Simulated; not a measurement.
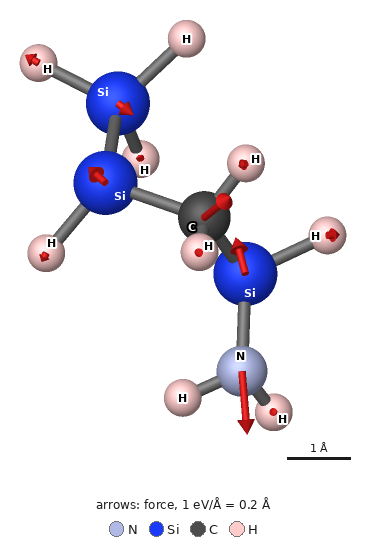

Starting geometry of CH9NSi3 (coarse preliminary run) with the computed forces as red arrows. Style: ball-and-stick. Shown from a free direction.

The start comes from a force field.

Theory: RKS PBE-D4/def2-SVP.

Input
```yaml
crystal:
  periodic: [false, false, false]
  atoms:
    - {symbol: N, position_ang: [-1.427800, 2.138800, 0.149700]}
    - {symbol: Si, position_ang: [-0.989900, 0.613200, 0.543900]}
    - {symbol: C, position_ang: [0.736900, 0.763700, 0.818500]}
    - {symbol: Si, position_ang: [1.393500, -0.139900, -0.582600]}
    - {symbol: Si, position_ang: [0.614400, -2.382500, -0.724700]}
    - {symbol: H, position_ang: [-1.137900, 2.456100, -0.787500]}
    - {symbol: H, position_ang: [-2.463100, 2.254300, 0.111300]}
    - {symbol: H, position_ang: [-1.450500, 0.084100, 1.813300]}
    - {symbol: H, position_ang: [1.139300, 1.807000, 0.926400]}
    - {symbol: H, position_ang: [1.080500, 0.343900, 1.816100]}
    - {symbol: H, position_ang: [1.152000, 0.557200, -1.859500]}
    - {symbol: H, position_ang: [0.728800, -3.007800, 0.647800]}
    - {symbol: H, position_ang: [1.431500, -3.089900, -1.676000]}
    - {symbol: H, position_ang: [-0.820700, -2.427300, -1.167700]}
basis:
  gaussian: {orbitals: def2-SVP}
hamiltonian: {xc: pbe, dispersion: d4}
relax: {f_tol: 0.03, max_steps: 200}
```

Launched with:
```bash
dft run in.yaml --threads 4 --pin off --events-out ev --progress --plain --max-ram 10444MiB
```

> Is this structure relaxed? If not, where do the atoms go?

It isn't relaxed: the largest force vector, on C3, is 5.39 eV/Å. The final displacements have little in common with the starting forces (cosine between the two patterns 0.08). The largest move after the best rigid fit is that of H14, 1.30 Å. Largest moves by element: H 1.30 Å, Si 1.10 Å, N 0.51 Å, C 0.19 Å. Some distances before and after: Si2–Si4 2.742 → 2.300 Å, C3–Si4 1.792 → 1.960 Å, Si2–C3 1.755 → 1.886 Å, N1–Si2 1.635 → 1.746 Å. Bond angles that change, for instance: Si2–C3–Si4 101.2° → 73.4°, C3–Si2–H8 101.9° → 117.2°, N1–Si2–C3 102.8° → 116.7°. Over 17 accepted moves (18 points after the start) the energy falls by 206.0 kJ/mol. Largest force component: 4.1 eV/Å at the start, 0.0095 eV/Å at the end. The line search rejected the trial step at point 17 of the run, counted from 0.

Run time: a run of the calculation behind this (14 atoms in its input) took 30 s on 4 threads of Arm Neoverse V1. The host was shared, and the program was a development build.
